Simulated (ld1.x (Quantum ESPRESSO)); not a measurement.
**Run report: Os, pseudopotential generation**

- system: osmium (Os, Z = 76), core [Kr] 4d10 4f14, reference valence 5s2 5p6 5d6 6s0.5 6p0 (an ion of charge +1.5), valence charge 16.
- method: ultrasoft potential, PBEsol, non-relativistic, made with ld1.x (Quantum ESPRESSO) 7.5

**Outcome**

| quantity | value |
| --- | --- |
| outcome | ended with an error |
| hardware | 1 CPU thread, shared host |

**What went wrong**

The generator stopped with the message “chargeps: negative rho”. In words: the spherical valence density built from the smooth waves and the augmentation charge turned negative at some radius.

**Input file**
```
 &input
   title='Os', zed=76., rel=0, dft='PBESOL', iswitch=3,
   config='[Xe] 4f14 5d6 6s0.5 6p0',
   nld=3, rlderiv=1.95, eminld=-8.0, emaxld=5.0, deld=0.04
 /
 &inputp
   pseudotype=3, tm=.true., lloc=-1, rcloc=1.25,
   nlcc=.false.,
   which_augfun='PSQ', rmatch_augfun_nc=.true.,
   file_pseudopw='Os.UPF', file_wfcaegen='ae.wfc', file_wfcncgen='nc.wfc', file_beta='beta', file_chi='chi', file_wfcusgen='us.wfc'
 /
6
5S  1  0   2.00   0.00  1.40  1.60  0.0
6S  2  0   0.50   0.00  1.40  1.60  0.0
5P  2  1   6.00   0.00  1.55  1.80  0.0
6P  3  1   0.00   0.00  1.55  1.80  0.0
5D  3  2   6.00   0.00  1.30  1.75  0.0
5D  3  2   0.00  -0.20  1.30  1.75  0.0
 &test
   configts(1)='5s2 5p6 5d6 6s0.5 6p0'
 /
```

Launched with:
```bash
ld1.x < Os.in > Os.out
```

**The program's output**
```
     Program LD1 v.7.5
     --------------------------- All-electron run ----------------------------

     Os

     atomic number is 76.00
     dft =PBESOL   lsd =0 sic =0 latt =0  beta=0.20 tr2=1.0E-14
     Exchange-correlation= PBESOL
                           (   1   4  10   8   0   0   0)
     mesh =1275 r(mesh) =  98.91557 a.u. xmin = -7.00 dx = 0.01250
     1 Ry =  13.60569312 eV

     n l     nl                  e(Ry)          e(Ha)          e(eV)
     1 0     1S 1( 2.00)     -4953.3572     -2476.6786    -67393.8582
     2 0     2S 1( 2.00)      -820.1450      -410.0725    -11158.6409
     2 1     2P 1( 6.00)      -787.2273      -393.6136    -10710.7728
     3 0     3S 1( 2.00)      -189.9147       -94.9574     -2583.9212
     3 1     3P 1( 6.00)      -174.5367       -87.2683     -2374.6922
     4 0     4S 1( 2.00)       -39.6253       -19.8126      -539.1293
     4 1     4P 1( 6.00)       -33.1172       -16.5586      -450.5818
     3 2     3D 1(10.00)      -145.8337       -72.9169     -1984.1691
     5 0     5S 1( 2.00)        -6.3240        -3.1620       -86.0422
     5 1     5P 1( 6.00)        -4.3629        -2.1815       -59.3609
     4 2     4D 1(10.00)       -21.2071       -10.6035      -288.5373
     4 3     4F 1(14.00)        -5.4791        -2.7396       -74.5471
     5 2     5D 1( 6.00)        -1.4249        -0.7124       -19.3862
     6 0     6S 1( 0.50)        -1.0802        -0.5401       -14.6974
     6 1     6P 1( 0.00)        -0.7256        -0.3628        -9.8724

     final scf error:  3.0E-15 reached in  30 iterations

     Etot =  -32579.108321 Ry,  -16289.554160 Ha, -443261.350030 eV

     Ekin =   32570.104494 Ry,   16285.052247 Ha,  443138.846730 eV
     Encl =  -77527.192587 Ry,  -38763.596293 Ha,-1054811.191025 eV
     Eh   =   13009.875303 Ry,    6504.937652 Ha,  177008.370947 eV
     Exc  =    -631.895531 Ry,    -315.947766 Ha,   -8597.376682 eV

     normalization and overlap integrals

     s(1S/1S) =  1.000000  <r> =   0.0199  <r2> =    0.0005  r(max) =   0.0132
     s(2S/2S) =  1.000000  <r> =   0.0841  <r2> =    0.0083  r(max) =   0.0720
     s(2P/2P) =  1.000000  <r> =   0.0711  <r2> =    0.0061  r(max) =   0.0561
     s(3S/3S) =  1.000000  <r> =   0.2131  <r2> =    0.0517  r(max) =   0.1982
     s(3P/3P) =  1.000000  <r> =   0.2032  <r2> =    0.0477  r(max) =   0.1862
     s(4S/4S) =  1.000000  <r> =   0.4729  <r2> =    0.2520  r(max) =   0.4412
     s(4P/4P) =  1.000000  <r> =   0.4787  <r2> =    0.2601  r(max) =   0.4412
     s(3D/3D) =  1.000000  <r> =   0.1779  <r2> =    0.0370  r(max) =   0.1469
     s(5S/5S) =  1.000000  <r> =   1.1065  <r2> =    1.3743  r(max) =   1.0068
     s(5P/5P) =  1.000000  <r> =   1.2143  <r2> =    1.6688  r(max) =   1.0717
     s(4D/4D) =  1.000000  <r> =   0.4915  <r2> =    0.2792  r(max) =   0.4357
     s(4F/4F) =  1.000000  <r> =   0.5414  <r2> =    0.3591  r(max) =   0.3992
     s(5D/5D) =  1.000000  <r> =   1.6872  <r2> =    3.3478  r(max) =   1.3255
     s(6S/6S) =  1.000000  <r> =   2.9652  <r2> =    9.8801  r(max) =   2.6033
     s(6P/6P) =  1.000000  <r> =   3.6107  <r2> =   14.7115  r(max) =   3.1011

     ------------------------ End of All-electron run ------------------------

     --------------------- Generating US pseudopotential ---------------------

      Generating local potential from pseudized AE potential:
      Matching radius rcloc =   1.2500

      Local pseudo, rcloc= 1.245 Estimated cut-off energy=    15.86 Ry
      Wfc-us  5S rcutus= 1.599  Estimated cut-off energy=    21.07 Ry
      Wfc-us  6S rcutus= 1.599  Estimated cut-off energy=    40.96 Ry
      Wfc-us  5P rcutus= 1.812  Estimated cut-off energy=    25.88 Ry
      Wfc-us  6P rcutus= 1.812  Estimated cut-off energy=    47.24 Ry
      Wfc-us  5D rcutus= 1.767  Estimated cut-off energy=    36.77 Ry
      Wfc-us  5D rcutus= 1.767  Estimated cut-off energy=    41.62 Ry

     Q pseudized with Bessel functions
     Expected ecutrho=     289.9732 due to l1=  2   l2=  2

 %%%%%%%%%%%%%%%%%%%%%%%%%%%%%%%%%%%%%%%%%%%%%%%%%%%%%%%%%%%%%%%%%%%%%%%%%%%%%%
     Error in routine chargeps (1):
     negative rho
 %%%%%%%%%%%%%%%%%%%%%%%%%%%%%%%%%%%%%%%%%%%%%%%%%%%%%%%%%%%%%%%%%%%%%%%%%%%%%%

     stopping ...
```

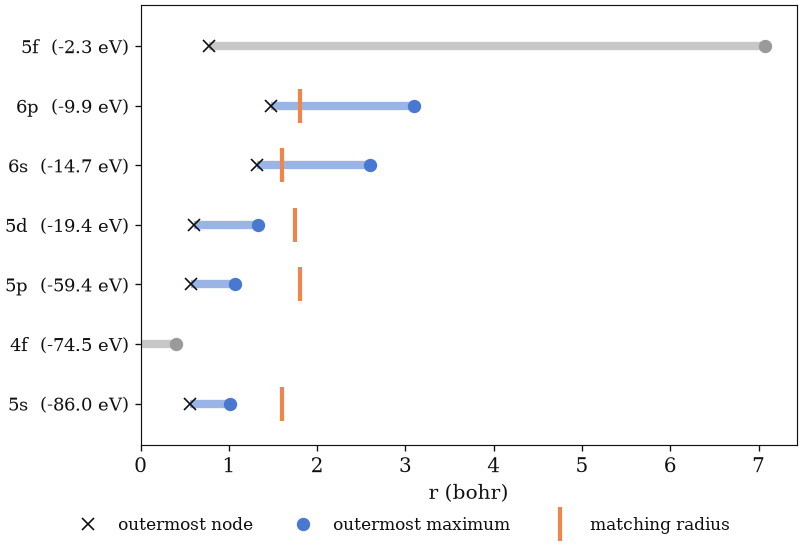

Outer shells of the all-electron reference atom: each bar runs from the outermost node (or the nucleus) to the outermost maximum of u(r); the tick is the radius chosen for the pseudo-wave. Shells without a tick have no pseudo-wave of their own. Levels, nodes and maxima are from ld1.x, non-relativistic.

- Radii against the shells: 5s: 1.60 bohr, outside the maximum; 5p: 1.80 bohr, outside the maximum; 5d: 1.75 bohr, outside the maximum; 6s: 1.60 bohr, between node and maximum; 6p: 1.80 bohr, between node and maximum.

Cost: the run behind this lasted 0.13 s of wall time on one thread (processor not recorded).
